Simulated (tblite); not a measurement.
## Geometry relaxation, with input and output: C5H11BF2Si

- system: C5H11BF2Si
- method: GFN2-xTB geometry optimisation, gas phase (tblite 0.8.0)

It belongs to a series of runs on one base structure; here: constitutional isomer.

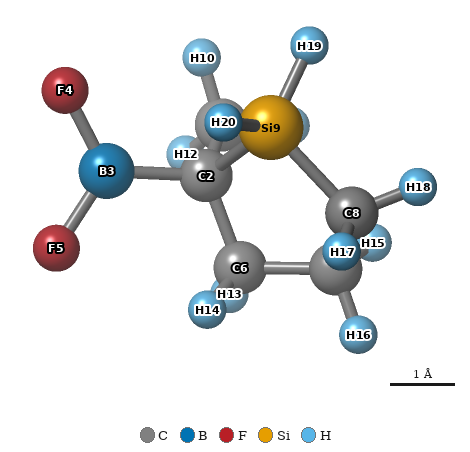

*The input geometry (ball-and-stick view, seen at a tilt; atoms are numbered from 1 in the order of the input).*

Bond lengths as drawn: B–C 1.60 Å, B–F 1.44 Å, C–C 1.53 to 1.55 Å, C–H 1.10 to 1.12 Å, C–Si 1.85 to 1.86 Å and H–Si 1.47 Å.

**The input**
```
{"job": {"kind": "relax", "xc": "GFN2-xTB", "basis": "xTB"}, "charge": 0, "multiplicity": 1}
C      1.562400    -1.047400     0.358100
C      0.704800     0.086900    -0.270800
B      1.655400     1.024100    -1.159300
F      2.771300     1.715800    -0.571900
F      1.430700     1.140400    -2.580500
C     -0.490400    -0.491300    -1.057500
C     -1.653100    -0.758100    -0.097800
C     -1.801600     0.431000     0.858100
Si    -0.088900     1.086400     1.085600
H      2.369200    -0.628600     0.988700
H      0.928700    -1.703300     1.002000
H      2.003400    -1.677300    -0.435600
H     -0.212100    -1.420400    -1.585400
H     -0.839000     0.241900    -1.815900
H     -1.447100    -1.672300     0.496400
H     -2.596500    -0.923100    -0.651600
H     -2.436600     1.214700     0.387500
H     -2.250400     0.107500     1.823200
H      0.441400     0.749700     2.416300
H     -0.056900     2.534300     0.807200
```

The first line tells a small driver script what to run in tblite; the rest is the geometry in Å.

Run on 1 CPU thread, shared host.

Run as:
```bash
OMP_NUM_THREADS=1 python <driver script> task.json out
```

**What the program printed**
```
step      E/eV     max force
  0    -784.17109    3.373
  1    -784.59213    2.217
  2    -784.76089    2.024
  3    -784.81116    0.779
  4    -784.84593    0.462
  5    -784.85735    0.298
  6    -784.86304    0.151
  7    -784.86734    0.181
  8    -784.87196    0.228
  9    -784.87598    0.165
 10    -784.87957    0.159
 11    -784.88247    0.140
 12    -784.88490    0.144
 13    -784.88713    0.115
 14    -784.88928    0.103
 15    -784.89129    0.116
 16    -784.89309    0.110
 17    -784.89479    0.122
 18    -784.89676    0.126
 19    -784.89930    0.109
 20    -784.90244    0.142
 21    -784.90607    0.151
 22    -784.91011    0.144
 23    -784.91466    0.161
 24    -784.91967    0.143
 25    -784.92445    0.149
 26    -784.92844    0.142
 27    -784.93173    0.137
 28    -784.93270    0.260
 29    -784.93542    0.093
 30    -784.93646    0.072
 31    -784.93817    0.072
 32    -784.93928    0.095
 33    -784.94129    0.104
 34    -784.94270    0.079
 35    -784.94381    0.076
 36    -784.94480    0.072
 37    -784.94608    0.091
 38    -784.94720    0.082
 39    -784.94791    0.061
 40    -784.94852    0.070
 41    -784.94923    0.067
 42    -784.95097    0.081
 43    -784.95171    0.066
 44    -784.95223    0.057
 45    -784.95246    0.044
 46    -784.95268    0.030
 47    -784.95285    0.027
 48    -784.95299    0.033
 49    -784.95313    0.036
 50    -784.95331    0.034
 51    -784.95353    0.029
 52    -784.95371    0.025
 53    -784.95382    0.026
 54    -784.95391    0.024
 55    -784.95402    0.024
 56    -784.95413    0.022
 57    -784.95420    0.017
 58    -784.95424    0.013
 59    -784.95426    0.014
 60    -784.95430    0.012
 61    -784.95434    0.015
 62    -784.95437    0.013
 63    -784.95439    0.009
```

**Trajectory as extended XYZ (Å, eV, eV/Å), 5 of the 64 frames kept, from step=0 to step=63**
```
20
Properties=species:S:1:pos:R:3:forces:R:3 step=0 energy=-784.17109
C     1.5624   -1.0474    0.3581   -0.1680  -0.3450   0.2760
C     0.7048    0.0869   -0.2708    1.3890  -0.2600  -1.3350
B     1.6554    1.0241   -1.1593    0.9790   0.4940  -1.0990
F     2.7713    1.7158   -0.5719   -2.5040  -1.4400  -1.7090
F     1.4307    1.1404   -2.5805    0.8610   0.1630   3.2570
C    -0.4904   -0.4913   -1.0575   -0.2610   0.0030  -0.3720
C    -1.6531   -0.7581   -0.0978   -0.3190  -0.5100   0.1390
C    -1.8016    0.4310    0.8581   -1.3250  -0.2150   0.0630
Si   -0.0889    1.0864    1.0856    0.4930   1.4270   1.2540
H     2.3692   -0.6286    0.9887   -0.4170  -0.2510  -0.4480
H     0.9287   -1.7033    1.0020    0.4600   0.5060  -0.4770
H     2.0034   -1.6773   -0.4356   -0.1450   0.3010   0.4290
H    -0.2121   -1.4204   -1.5854   -0.0480   0.4020   0.1370
H    -0.8390    0.2419   -1.8159    0.3170  -0.3640   0.3590
H    -1.4471   -1.6723    0.4964   -0.0970   0.4180  -0.3350
H    -2.5965   -0.9231   -0.6516    0.4540  -0.0520   0.1840
H    -2.4366    1.2147    0.3875    0.1630  -0.6050   0.4590
H    -2.2504    0.1075    1.8232   -0.0180   0.3400  -0.7910
H     0.4414    0.7497    2.4163    0.1000   0.0840  -0.1260
H    -0.0569    2.5343    0.8072    0.0850  -0.0970   0.1350
20
Properties=species:S:1:pos:R:3:forces:R:3 step=16 energy=-784.89309
C     1.5446   -1.0560    0.3552   -0.0110  -0.0370   0.0260
C     0.7214    0.0766   -0.2875    0.0650  -0.0010  -0.0500
B     1.6448    0.9770   -1.1694   -0.0240  -0.0050   0.0420
F     2.7015    1.6045   -0.6733    0.0580  -0.0290  -0.0060
F     1.4426    1.2423   -2.4490   -0.0410   0.0650  -0.0140
C    -0.4889   -0.4899   -1.0543    0.0210   0.0010  -0.0050
C    -1.6414   -0.7767   -0.0942   -0.0090  -0.0200   0.0190
C    -1.8317    0.4232    0.8405    0.0100   0.0030  -0.0150
Si   -0.0868    1.1412    1.1078   -0.0230   0.0190   0.0360
H     2.3579   -0.6514    0.9524    0.0190   0.0260  -0.0270
H     0.9259   -1.6734    0.9983   -0.0790  -0.0180   0.0750
H     1.9737   -1.7016   -0.4103    0.0050   0.0100  -0.0330
H    -0.2098   -1.3967   -1.5934    0.0110  -0.0060  -0.0390
H    -0.8136    0.2477   -1.7908   -0.0250  -0.0010  -0.0130
H    -1.4137   -1.6630    0.4980    0.0440  -0.0320   0.0230
H    -2.5527   -0.9853   -0.6559   -0.0350  -0.0220  -0.0010
H    -2.4836    1.1595    0.3702    0.0290   0.0240  -0.0220
H    -2.3271    0.1178    1.7605    0.0240   0.0270  -0.0040
H     0.5308    0.8296    2.3962    0.0060  -0.0630   0.0670
H     0.0009    2.5854    0.8960   -0.0450   0.0580  -0.0580
20
Properties=species:S:1:pos:R:3:forces:R:3 step=32 energy=-784.93928
C     1.5037   -1.0724    0.3780    0.0230   0.0040  -0.0060
C     0.7331    0.0687   -0.3021    0.0070   0.0230  -0.0600
B     1.6430    0.9954   -1.1544    0.0280   0.0210  -0.0170
F     2.8555    1.3646   -0.7625    0.0130  -0.0030  -0.0270
F     1.2609    1.5836   -2.2812    0.0050   0.0020   0.0870
C    -0.4819   -0.4859   -1.0658   -0.0320  -0.0250  -0.0010
C    -1.5893   -0.8230   -0.0732   -0.0470   0.0460   0.0560
C    -1.8162    0.4178    0.7949    0.0220   0.0590   0.0220
Si   -0.0813    1.1543    1.0854   -0.0760   0.0220   0.0520
H     2.3690   -0.6831    0.9057    0.0590   0.0040   0.0090
H     0.8767   -1.6004    1.0918    0.0080  -0.0230   0.0250
H     1.8491   -1.7898   -0.3648    0.0220  -0.0130  -0.0120
H    -0.1938   -1.3623   -1.6480   -0.0050  -0.0470  -0.0210
H    -0.8483    0.2701   -1.7633    0.0060   0.0040  -0.0060
H    -1.2790   -1.6607    0.5530   -0.0360  -0.0040  -0.0150
H    -2.5053   -1.1137   -0.5892   -0.0010  -0.0200  -0.0270
H    -2.4184    1.1385    0.2381   -0.0400  -0.0330   0.0370
H    -2.3628    0.1815    1.7067    0.0250  -0.0090  -0.0580
H     0.5411    0.8225    2.3710   -0.0190   0.0130  -0.0070
H    -0.0610    2.6050    0.8771    0.0360  -0.0220  -0.0310
20
Properties=species:S:1:pos:R:3:forces:R:3 step=47 energy=-784.95285
C     1.5257   -1.0777    0.3799    0.0050  -0.0050   0.0000
C     0.7383    0.0532   -0.2986    0.0020   0.0030   0.0210
B     1.6432    0.9999   -1.1328    0.0000   0.0030  -0.0020
F     2.9071    1.2571   -0.8243    0.0070  -0.0040  -0.0020
F     1.1997    1.7344   -2.1440   -0.0110   0.0110  -0.0060
C    -0.4794   -0.5008   -1.0626    0.0000   0.0000   0.0120
C    -1.6004   -0.8186   -0.0763   -0.0050  -0.0080  -0.0040
C    -1.8332    0.4272    0.7837    0.0050  -0.0080  -0.0030
Si   -0.0985    1.1619    1.0656    0.0270  -0.0040   0.0000
H     2.4121   -0.6804    0.8682   -0.0020   0.0010   0.0040
H     0.9278   -1.5961    1.1266   -0.0090   0.0080  -0.0100
H     1.8483   -1.8081   -0.3615    0.0040  -0.0040  -0.0020
H    -0.1974   -1.3863   -1.6370   -0.0100   0.0030   0.0140
H    -0.8335    0.2560   -1.7664    0.0070  -0.0180  -0.0080
H    -1.3026   -1.6519    0.5617   -0.0020  -0.0120  -0.0160
H    -2.5075   -1.1156   -0.6052   -0.0110   0.0130   0.0000
H    -2.4637    1.1331    0.2420    0.0100   0.0070  -0.0020
H    -2.3581    0.1796    1.7039   -0.0070  -0.0030  -0.0060
H     0.4913    0.8427    2.3688    0.0080   0.0190   0.0020
H    -0.0242    2.6011    0.8052   -0.0180  -0.0010   0.0100
20
Properties=species:S:1:pos:R:3:forces:R:3 step=63 energy=-784.95439
C     1.5295   -1.0788    0.3811    0.0010   0.0000  -0.0040
C     0.7404    0.0514   -0.2960   -0.0030   0.0020   0.0050
B     1.6397    1.0024   -1.1323   -0.0020  -0.0020   0.0040
F     2.9115    1.2437   -0.8445    0.0020  -0.0010  -0.0020
F     1.1825    1.7571   -2.1229   -0.0050  -0.0010  -0.0010
C    -0.4758   -0.5079   -1.0599    0.0000  -0.0010   0.0000
C    -1.6059   -0.8170   -0.0812    0.0010  -0.0010   0.0010
C    -1.8287    0.4249    0.7863   -0.0070   0.0000  -0.0010
Si   -0.0939    1.1602    1.0688   -0.0060   0.0040   0.0030
H     2.4134   -0.6810    0.8738   -0.0060  -0.0020   0.0070
H     0.9280   -1.6004    1.1225    0.0000   0.0050  -0.0040
H     1.8565   -1.8057   -0.3618    0.0060  -0.0050   0.0010
H    -0.1914   -1.4008   -1.6209   -0.0020  -0.0010  -0.0020
H    -0.8238    0.2392   -1.7766    0.0060   0.0000  -0.0010
H    -1.3246   -1.6609    0.5503    0.0040  -0.0040  -0.0040
H    -2.5146   -1.0955   -0.6182    0.0010   0.0040   0.0030
H    -2.4526    1.1387    0.2471   -0.0010   0.0060  -0.0060
H    -2.3595    0.1764    1.7026    0.0050  -0.0030   0.0070
H     0.5068    0.8644    2.3725    0.0030  -0.0060  -0.0050
H    -0.0426    2.6001    0.8063    0.0020   0.0040  -0.0020
```

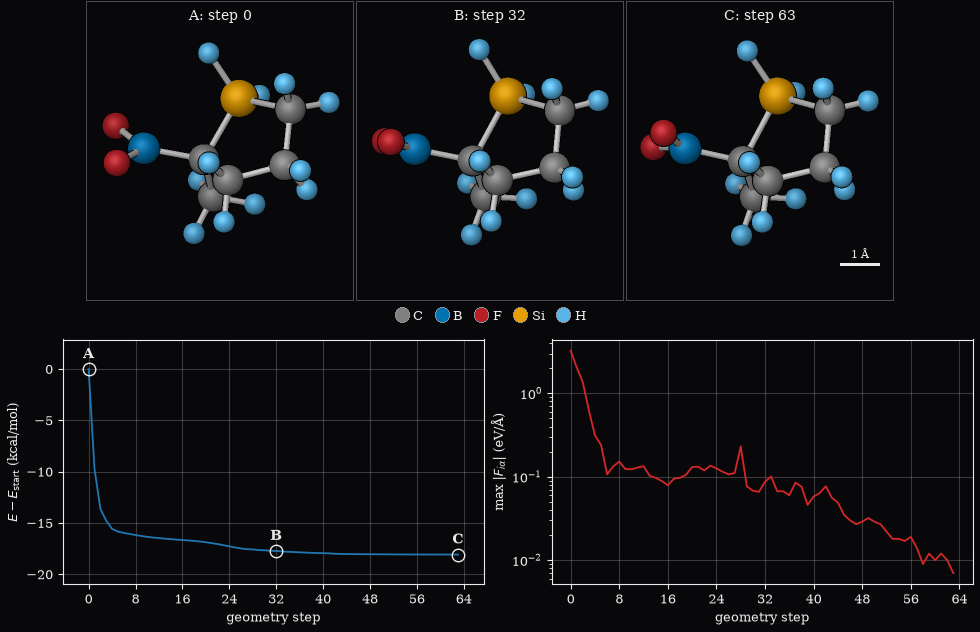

*Frames of the relaxation (ball-and-stick view, seen at a tilt) above the curves, on which the letters mark them (steps are counted from 0).*

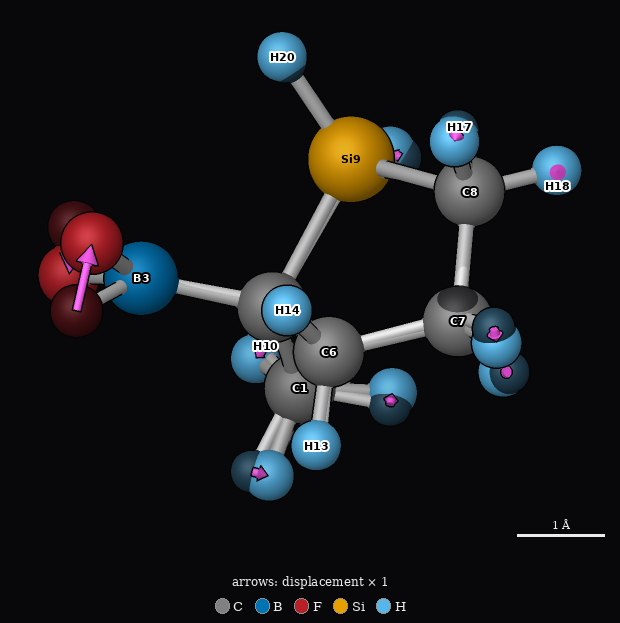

*Start (faint) and end (solid) with the displacements as pink arrows, at true length (ball-and-stick view, seen at a tilt). The two geometries are laid on each other by the best rigid fit.*

After 63 geometry steps the energy has fallen by 18.1 kcal/mol. Largest force component: 3.3 eV/Å at the start, 0.007 eV/Å at the end. The largest move after the best rigid fit is that of F5, 0.81 Å. Largest moves by element: F 0.81 Å, H 0.21 Å, C 0.08 Å, Si 0.08 Å, B 0.04 Å. Among the contacts that change: B3–F4 1.438 → 1.326 Å, C2–Si9 1.862 → 1.946 Å, C8–Si9 1.848 → 1.905 Å, C2–B3 1.604 → 1.553 Å. Among the angles that change: F4–B3–F5 119.0° → 112.9°, C1–C2–B3 108.9° → 113.0°, B3–C2–Si9 110.0° → 106.1°. (Atoms are counted from 1 in the order of the input.)

**Summary**

```tsv
quantity	value
outcome	converged
total energy	−784.9544 eV
wall time	0.54 s
peak memory	0.18 GiB
```

Hardware: one thread of Arm Neoverse V1. The machine was shared with other jobs.
